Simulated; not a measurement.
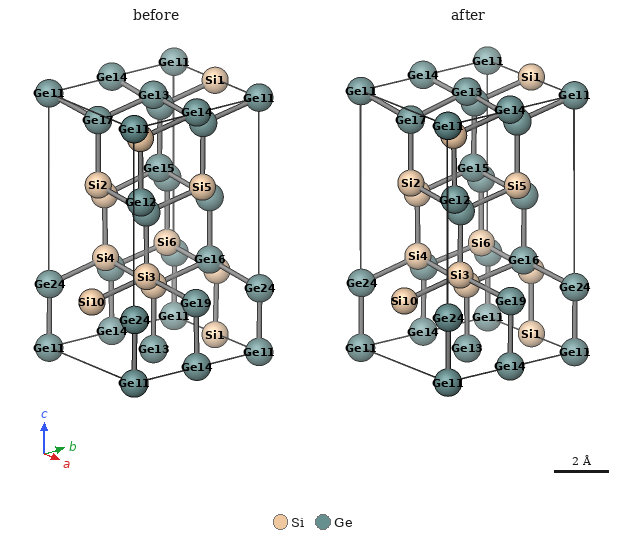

The structure of crystalline Si₅Ge₇ (a generated structure, set up in P1) (coarse preliminary run) before (left) and after (right) a relaxation, at one scale.

Style: ball-and-stick. Shown: the cell of the calculation, slightly off an axis.

Case: elements placed on the diamond lattice at random.

All numbers below come from an electronic-structure code, DFT PBE, scalar-relativistic, plane waves, PAW.

Input file:
```yaml
crystal:
  lattice:
    - [-5.5841318, -5.5841318, 0.0]
    - [0.0, 5.5841318, 5.5841318]
    - [-5.5841318, 5.5841318, -5.5841318]
  atoms:
    - { symbol: Si, position: [0.4979164654, 0.9938875143, 0.9969280877] }
    - { symbol: Si, position: [0.3345230058, 0.1697903319, 0.6644177082] }
    - { symbol: Si, position: [0.6669753807, 0.3304420242, 0.3315609436] }
    - { symbol: Si, position: [0.1736215046, 0.3381934419, 0.3353740121] }
    - { symbol: Si, position: [0.832617419, 0.663711908, 0.6652794163] }
    - { symbol: Si, position: [0.1665238625, 0.8345952266, 0.3325285488] }
    - { symbol: Si, position: [0.8354946413, 0.1656144289, 0.9185283872] }
    - { symbol: Si, position: [0.1666572387, 0.3335686255, 0.5817305272] }
    - { symbol: Si, position: [0.5011650993, 0.4994139075, 0.2525754259] }
    - { symbol: Si, position: [0.504955668, 0.0028802886, 0.2491023442] }
    - { symbol: Ge, position: [0.0044066649, 0.0011530692, 0.9994986991] }
    - { symbol: Ge, position: [0.8360638924, 0.170389525, 0.6669042314] }
    - { symbol: Ge, position: [0.5003509415, 0.4990505699, 0.0017187239] }
    - { symbol: Ge, position: [0.0031805177, 0.5039959204, 0.0026064038] }
    - { symbol: Ge, position: [0.3292371904, 0.661954612, 0.670332134] }
    - { symbol: Ge, position: [0.6695125412, 0.8344297145, 0.336283617] }
    - { symbol: Ge, position: [0.3340064196, 0.1684322199, 0.9200055059] }
    - { symbol: Ge, position: [0.6623922169, 0.3306733662, 0.5828041932] }
    - { symbol: Ge, position: [0.99949128, 0.4990515011, 0.2526319352] }
    - { symbol: Ge, position: [0.332743734, 0.6667419237, 0.9140572371] }
    - { symbol: Ge, position: [0.8334009022, 0.6691572717, 0.9168573969] }
    - { symbol: Ge, position: [0.6688395285, 0.8330672587, 0.5818459254] }
    - { symbol: Ge, position: [0.1681351644, 0.8349032249, 0.5881940446] }
    - { symbol: Ge, position: [0.0050323295, 0.0052800827, 0.248921232] }
  symmetry: { detect: false }
basis:
  ecutwfc: 420
kpoints:
  mp_grid: { grid: [2, 2, 2], shift: [0.5, 0.5, 0.5] }
hamiltonian:
  xc: pbe
scf:
  occupations: { method: gaussian, width: 0.1 }
  lower_state_search: "off"
output:
  forces: true
  stress: true
  eigenvalues: true
relax:
  adjacent_minimum: "off"
  f_tol: 0.04
  max_steps: 50
  cell: { stress_tol: 0.3 }
```

Launched with:
```bash
dft run input.yaml --threads 4 --pin off --max-ram 9216MiB --backend cpu --events-out ev --progress --plain --runs-dir out
```

Summarise the run.

Over 3 accepted moves (4 points after the start) the energy falls by 18.8 meV per atom. Largest force component: 1.1 eV/Å at the start, 0.01 eV/Å at the end. Pressure: 1.80 GPa at the start and 0.00 GPa at the end. At 1 point the geometry stayed and the basis and grid were re-selected for the new cell (energy shift of 0.1 meV per atom at most each time). The atom that moves furthest relative to the cell is Si1 (0.086 Å along [2 3 2]). Largest moves by element: Si 0.086 Å, Ge 0.077 Å. The drawn cell changes as follows: a 7.897 → 7.898 Å (0.0 %), b 7.897 → 7.900 Å (0.0 %), c 9.672 → 9.773 Å (+1.0 %), α 90.0° → 90.5°, β 90.0° → 89.5°, γ 120.0° → 118.9°; the volume changes by +2.2 %. Among the contacts that change: Ge15–Ge20 2.358 → 2.476 Å, Ge16–Ge22 2.375 → 2.476 Å, Ge11–Ge17 2.382 → 2.466 Å, Ge13–Ge17 2.395 → 2.464 Å. Among the angles between lasting bonds that change: Si1–Ge17–Si2 108.0° → 112.8°, Si7–Ge14–Ge20 108.3° → 112.6°, Si1–Ge17–Ge13 111.1° → 106.9°. The space group stays P1 (No. 1). Cost: 66 s on 4 threads of Arm Neoverse V1, on a shared host, peak memory 1.6 GiB.
